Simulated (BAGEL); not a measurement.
**SiH2Cl2 (SiCl2H2) at B3LYP/aug-cc-pVDZ (density fitting with qzvpp-jkfit)**

Aim: the energy change on altering one bond length of SiH2Cl2 (SiCl2H2) at B3LYP/aug-cc-pVDZ (density fitting with qzvpp-jkfit), from 2 runs. 

The calculation is run with BAGEL 1.2.2.

### Step 1. Starting point

SiH2Cl2: 5 atoms, total charge 0, spin state singlet. SMILES: `[H][Si]([H])(Cl)Cl`. The coordinates come from a GFN2-xTB relaxation.

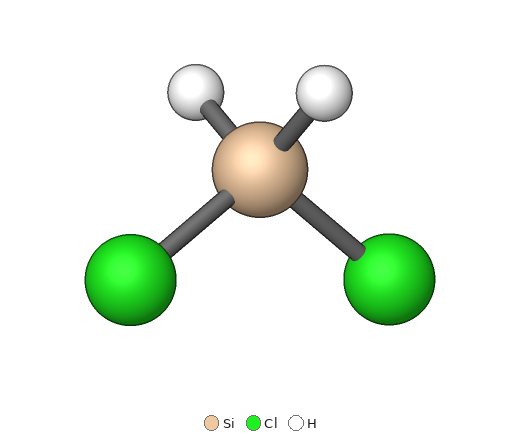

The structure, seen from a chosen angle (silicon light orange, chlorine green, hydrogen white).

### Step 2. A single-point energy at B3LYP/aug-cc-pVDZ (density fitting with qzvpp-jkfit)

The input, calc.json:

```json
{ "bagel": [

{
  "title": "molecule",
  "basis": "aug-cc-pvdz.json",
  "df_basis": "qzvpp-jkfit",
  "angstrom": true,
  "geometry": [
    { "atom": "Si", "xyz": [      -0.114410,       0.000100,      -0.080100 ] },
    { "atom": "Cl", "xyz": [      -0.106910,      -0.020950,       1.929170 ] },
    { "atom": "Cl", "xyz": [       1.776060,       0.014740,      -0.761640 ] },
    { "atom": "H", "xyz": [      -0.781060,       1.211900,      -0.531030 ] },
    { "atom": "H", "xyz": [      -0.773670,      -1.205780,      -0.556400 ] }
  ]
},

{
  "title": "ks",
  "xc_func": "b3lyp"
},

{
  "title": "print",
  "file": "orbitals.molden",
  "orbitals": true
}

]}
```

The basis set aug-cc-pVDZ is read from a file made from the Basis Set Exchange's data (not shown).

Command:

```sh
$ BAGEL_NUM_THREADS=1 BAGEL calc.json > calc.out
```

Output:

```text
* using 1 threads per process

  ===============================================================
  ===============================================================

  *** Geometry ***

  { "atom" : "Si", "xyz" : [     -0.216204,      0.000189,     -0.151367 ] },
  { "atom" : "Cl", "xyz" : [     -0.202031,     -0.039590,      3.645603 ] },
  { "atom" : "Cl", "xyz" : [      3.356267,      0.027855,     -1.439291 ] },
  { "atom" : "H", "xyz" : [     -1.475989,      2.290159,     -1.003501 ] },
  { "atom" : "H", "xyz" : [     -1.462024,     -2.278594,     -1.051444 ] },

  Number of auxiliary basis functions:      420

  Since a DF basis is specified, we compute 2- and 3-index integrals:
    o Being stored without compression. Storage requirement is 0.033 GB

  Number of basis functions:       99
  Number of electrons      :       50

    * METHOD: MOLECULE                             0.15

  *** Kohn-Sham DFT ***

    * Removing 8143 points whose weight is below 1.00e-10
    * Grid points: 66387

  === Nuclear Repulsion ===
   195.0165139934

       - DIIS with orbital gradients will be used.

  === KS iteration (b3lyp / aug-cc-pvdz.json) ===
      0      -1194.78979588          0.07149590           0.25
      1      -1185.25538699          0.11945312           0.24
      2      -1200.48302913          0.06723430           0.24
      3      -1208.64311786          0.07217379           0.24
      4      -1211.09157613          0.01769832           0.24
      5      -1211.07012281          0.01665349           0.24
      6      -1211.21989230          0.00591346           0.24
      7      -1211.23912700          0.00138282           0.25
      8      -1211.24061486          0.00027044           0.25
      9      -1211.24067989          0.00002408           0.24
     10      -1211.24068022          0.00000616           0.24
     11      -1211.24068026          0.00000225           0.24
     12      -1211.24068026          0.00000042           0.24
     13      -1211.24068026          0.00000020           0.24
     14      -1211.24068026          0.00000009           0.25
     15      -1211.24068026          0.00000001           0.24
    * SCF iteration converged.

    * Permanent dipole moment:
           (    0.384097,    -0.000799,     0.268581) a.u.

    * METHOD: KS                                   4.14

    * METHOD: PRINT                                0.02

  ===============================================================
```

Run time: 4.5 s. Hardware: 1 thread of Arm Neoverse V2, shared host; peak memory 0.33 GiB.

### Step 3. The distorted shape, same level

The input, input.json:

```json
{ "bagel": [

{
  "title": "molecule",
  "basis": "aug-cc-pvdz.json",
  "df_basis": "qzvpp-jkfit",
  "angstrom": true,
  "geometry": [
    { "atom": "Si", "xyz": [   -0.116660,    0.006415,   -0.682868 ] },
    { "atom": "Cl", "xyz": [   -0.106910,   -0.020950,    1.929170 ] },
    { "atom": "Cl", "xyz": [    1.773810,    0.021055,   -1.364408 ] },
    { "atom": "H", "xyz": [   -0.783310,    1.218215,   -1.133798 ] },
    { "atom": "H", "xyz": [   -0.775920,   -1.199465,   -1.159168 ] }
  ]
},
{ "title": "ks", "xc_func": "b3lyp" },
{ "title": "print", "file": "orbitals.molden", "orbitals": true }

]}
```

The basis set aug-cc-pVDZ is read from a file made from the Basis Set Exchange's data (not shown).

Command:

```sh
$ BAGEL_NUM_THREADS=1 BAGEL input.json > input.out
```

Output:

```text
* using 1 threads per process

  ===============================================================
  ===============================================================

  *** Geometry ***

  { "atom" : "Si", "xyz" : [     -0.220455,      0.012123,     -1.290433 ] },
  { "atom" : "Cl", "xyz" : [     -0.202031,     -0.039590,      3.645603 ] },
  { "atom" : "Cl", "xyz" : [      3.352015,      0.039788,     -2.578357 ] },
  { "atom" : "H", "xyz" : [     -1.480241,      2.302093,     -2.142568 ] },
  { "atom" : "H", "xyz" : [     -1.466276,     -2.266660,     -2.190510 ] },

  Number of auxiliary basis functions:      420

  Since a DF basis is specified, we compute 2- and 3-index integrals:
    o Being stored without compression. Storage requirement is 0.033 GB

  Number of basis functions:       99
  Number of electrons      :       50

    * METHOD: MOLECULE                             0.15

  *** Kohn-Sham DFT ***

    * Removing 7549 points whose weight is below 1.00e-10
    * Grid points: 66981

  === Nuclear Repulsion ===
   173.2937433322

       - DIIS with orbital gradients will be used.

  === KS iteration (b3lyp / aug-cc-pvdz.json) ===
      0      -1195.99280988          0.06528679           0.26
      1      -1181.17982133          0.12830880           0.25
      2      -1195.49954448          0.08225248           0.25
      3      -1195.44533424          0.10342370           0.25
      4      -1210.88620668          0.02088759           0.24
      5      -1211.10834299          0.00937759           0.24
      6      -1211.18149752          0.00469199           0.24
      7      -1211.20100373          0.00090028           0.25
      8      -1211.20138986          0.00058056           0.25
      9      -1211.20165377          0.00009875           0.25
     10      -1211.20166063          0.00002448           0.24
     11      -1211.20166096          0.00000656           0.25
     12      -1211.20166099          0.00000154           0.25
     13      -1211.20166099          0.00000030           0.25
     14      -1211.20166099          0.00000009           0.25
     15      -1211.20166099          0.00000012           0.25
     16      -1211.20166099          0.00000002           0.25
     17      -1211.20166099          0.00000000           0.25
    * SCF iteration converged.

    * Permanent dipole moment:
           (    0.267322,    -0.012790,     1.361174) a.u.

    * METHOD: KS                                   4.73

    * METHOD: PRINT                                0.02

  ===============================================================
```

Run time: 5.1 s. Hardware: 1 thread of Arm Neoverse V2, shared host; peak memory 0.34 GiB.

### Step 4. Outcome

At B3LYP/aug-cc-pVDZ (density fitting with qzvpp-jkfit):

| quantity | value |
| --- | --- |
| first shape: total energy | -1211.24068 Eh |
| first shape: dipole moment | 1.19 D |
| first shape: HOMO energy | -8.86 eV |
| first shape: LUMO energy | -0.39 eV |
| first shape: HOMO–LUMO gap | 8.47 eV |
| distorted shape: total energy | -1211.20166 Eh |
| distorted shape: dipole moment | 3.53 D |
| distorted shape: HOMO energy | -8.17 eV |
| distorted shape: LUMO energy | -2.95 eV |
| distorted shape: HOMO–LUMO gap | 5.21 eV |
| energy change with the Si1–Cl2 bond stretched from 2.009 to 2.612 Å | 1.062 eV |

**Reading.** With the Si1–Cl2 bond stretched from 2.009 to 2.612 Å the energy rises by 1.06 eV (102 kJ/mol). The first shape isn't relaxed at this level, so the change isn't measured from a minimum.
